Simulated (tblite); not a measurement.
## Frequency calculation, with input and output: BSiH5 (charge +1)

- system: BSiH5, charge +1, multiplicity 2
- method: GFN2-xTB harmonic vibrations, gas phase (tblite 0.8.0)

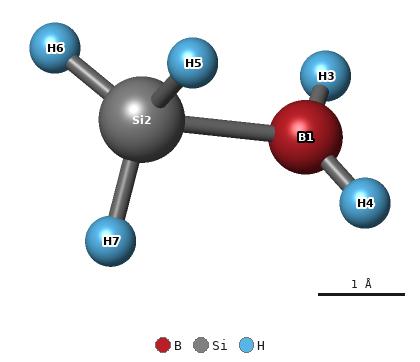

**Figure 1.** The input geometry (ball-and-stick view, seen at a tilt; atoms are numbered from 1 in the order of the input). Bond lengths as drawn: B–H 1.16 Å, B–Si 2.07 Å and H–Si 1.46 to 1.49 Å.

## Key numbers

| quantity | value |
| --- | --- |
| outcome | converged |
| total energy | −135.5699 eV |
| zero-point energy | 24.5910 kcal/mol |
| hardware | 1 CPU thread, shared host |
| peak memory | 0.32 GiB |

## Input file
```
{"job": {"kind": "ir", "xc": "GFN2-xTB", "basis": "xTB"}, "charge": 1, "multiplicity": 2}
B      1.150031    -0.175281     0.027653
Si    -0.882084     0.179730    -0.120280
H      1.784226     0.794784     0.009025
H      1.512876    -1.271555     0.133724
H     -0.975926    -0.170086     1.325292
H     -1.467296     1.491667    -0.383852
H     -1.158715    -0.778053    -1.210937
```

The first line tells a small driver script what to run in tblite; the rest is the geometry in Å.

Command:
```bash
OMP_NUM_THREADS=1 python <driver script> task.json out
```

## Log
```
mode    cm-1     km/mol
  1      36.6      6.90
  2     190.2      8.20
  3     298.5      1.22
  4     439.9      4.28
  5     517.0     27.65
  6     588.2     91.04
  7     676.9     85.70
  8     697.4    157.82
  9     771.1    179.13
 10     974.7     46.17
 11    2043.5     76.02
 12    2153.6     60.39
 13    2337.3    106.78
 14    2685.5      3.20
 15    2791.3      0.11
ZPE 102.888  H(298)-E 120.358  G(298)-E 32.414 kJ/mol  S 294.97 J/(mol K)
```

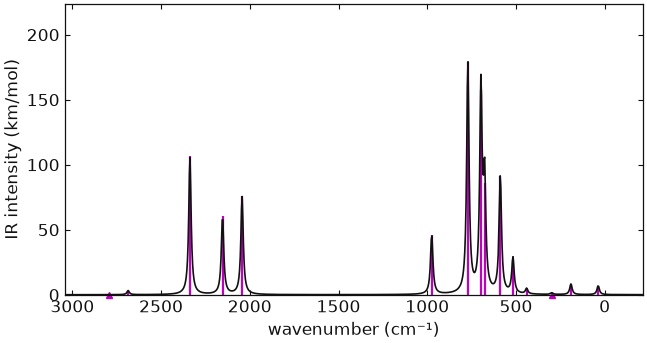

**Figure 2.** Harmonic infrared spectrum, unscaled: sticks (degenerate modes added up, dark ones marked on the axis) with a Lorentzian envelope of 16 cm⁻¹ full width, scaled to the tallest stick. 15 modes from 37 to 2791 cm⁻¹, none imaginary. The strongest line is at 771 cm⁻¹ (179 km/mol). All modes, in cm⁻¹ (km/mol): 37 (6.9), 190 (8.2), 298 (1.2), 440 (4.3), 517 (28), 588 (91), 677 (86), 697 (158), 771 (179), 975 (46), 2044 (76), 2154 (60), 2337 (107), 2686 (3.2), 2791 (0.1).

Timing: the GFN2-xTB harmonic vibrations run behind this (7 atoms in its input) took 0.09 s of wall time on one thread of Arm Neoverse V2. The machine was shared with other jobs.
